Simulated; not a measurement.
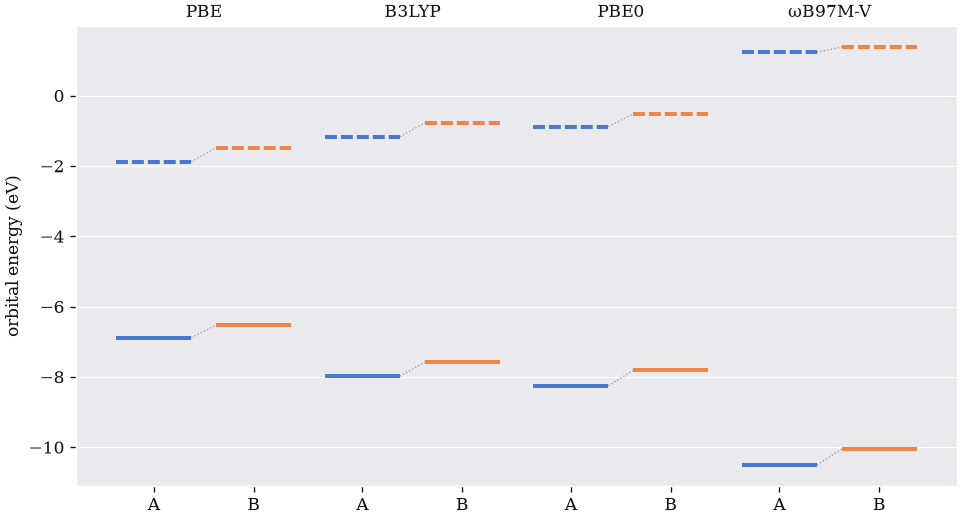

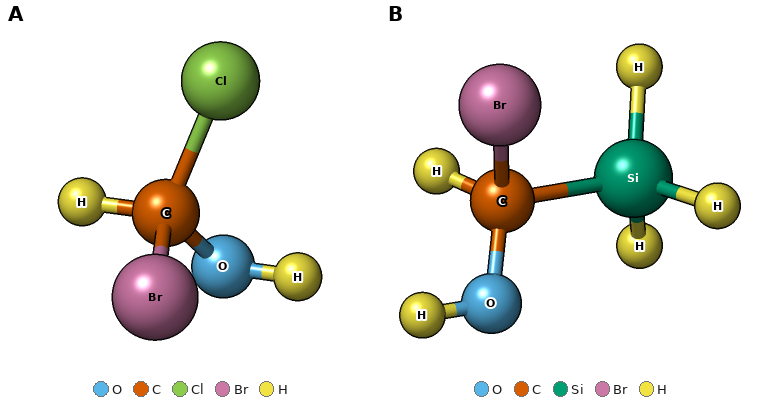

One change: A, CH₂BrClO (SMILES O[C@H](Cl)Br), becomes B, CH₅BrOSi (SMILES O[C@H]([SiH3])Br). Cl on C is replaced by SiH₃. HOMO (solid) and LUMO (dashed) computed in def2-TZVPP at PBE0-D4/def2-TZVP geometries, both minima by their frequencies, gas phase. Empty levels above zero depend strongly on the basis.

Question: What does the change do to HOMO and LUMO?

Answer: PBE: the HOMO rises by 0.36 eV, the LUMO rises by 0.41 eV, and the separation goes from 5.00 to 5.05 eV. B3LYP: the HOMO rises by 0.40 eV, the LUMO rises by 0.39 eV, and the separation goes from 6.81 to 6.80 eV. PBE0: the HOMO rises by 0.44 eV, the LUMO rises by 0.36 eV, and the separation goes from 7.37 to 7.29 eV. ωB97M-V: the HOMO rises by 0.46 eV, the LUMO rises by 0.15 eV, and the separation goes from 11.74 to 11.43 eV.

Question: Do the functionals agree on the effect?

Answer: They agree on the direction for both levels; the HOMO shift lies between 0.36 and 0.46 eV and the LUMO shift between 0.15 and 0.41 eV, while the separations themselves differ by up to 6.7 eV between functionals.
